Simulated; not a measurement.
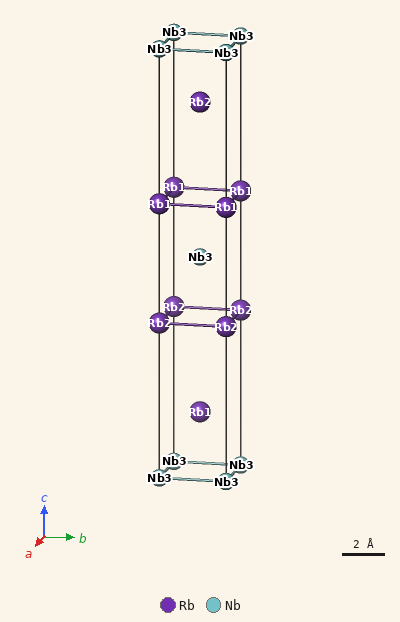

**Figure 1.** The structure as given in the input (ball-and-stick view of the cell 2 times as large as that of the calculation, set on its symmetry axes, seen slightly off an axis; atoms are numbered from 1 in the order of the input).

Single-point calculation, with input and output: Rb2Nb

The run: single-point calculation of Rb2Nb (3 atoms in the cell). Method and program: DFT, PBE, plane waves, PAW.

The structure was built on a prototype by a generator; it need not be a known phase.

### The input
```yaml
crystal:
  lattice:
    - [-1.6524260493, 1.6524260493, 10.7085461021]
    - [1.6524260493, -1.6524260493, 10.7085461021]
    - [1.6524260493, 1.6524260493, -10.7085461021]
  atoms:
    - { symbol: Rb, position: [0.639006172, 0.639006172, 0.0] }
    - { symbol: Rb, position: [0.360993828, 0.360993828, 0.0] }
    - { symbol: Nb, position: [0.0, 0.0, 0.0] }
basis:
  ecutwfc: 420
kpoints:
  mp_grid: { grid: [20, 20, 20] }
hamiltonian:
  xc: pbe
scf:
  occupations: { method: tetrahedron_uncorrected }
  algorithm: direct_min
output:
  forces: true
  eigenvalues: true
  stress: true
```

Run on 1 thread of Intel Xeon (Sapphire Rapids), 176 GiB of memory available, shared host.

Launched with:
```bash
dft run input.yaml --threads 1 --pin off --max-ram 2560MiB --backend cpu --events-out ev --progress --plain --runs-dir out
```

### Log
```
Error: inconsistent input (scf.algorithm, scf.occupations.method): direct minimisation with tetrahedron occupations — the free energy that is minimised is that of smeared or fixed occupations, and a tetrahedron fill has neither; use a smearing scheme or fixed occupations, or the default algorithm without scf.convergence.dm_fallback
```

### Outcome

| quantity | value |
| --- | --- |
| outcome | refused by the program |
| space group (tolerance 0.01 Å) | I4/mmm (139) |

### Diagnosis

Settings chosen away from the usual ones: scf.algorithm set to direct_min; scf.occupations.width removed; scf.occupations.method set to tetrahedron_uncorrected (from gaussian). The program refused the input: “inconsistent input (scf.algorithm, scf.occupations.method): direct minimisation with tetrahedron occupations — the free energy that is minimised is that of smeared or fixed occupations, and a tetrahedron fill has neither; use a smearing scheme or fixed occupations, or the default algorithm without scf.convergence.dm_fallback”

Time and hardware: the run behind this (3 atoms in its input) lasted 0.03 s of wall time on one thread of Intel Xeon Platinum 8488C (Sapphire Rapids). The machine was shared, and the program was a development build.
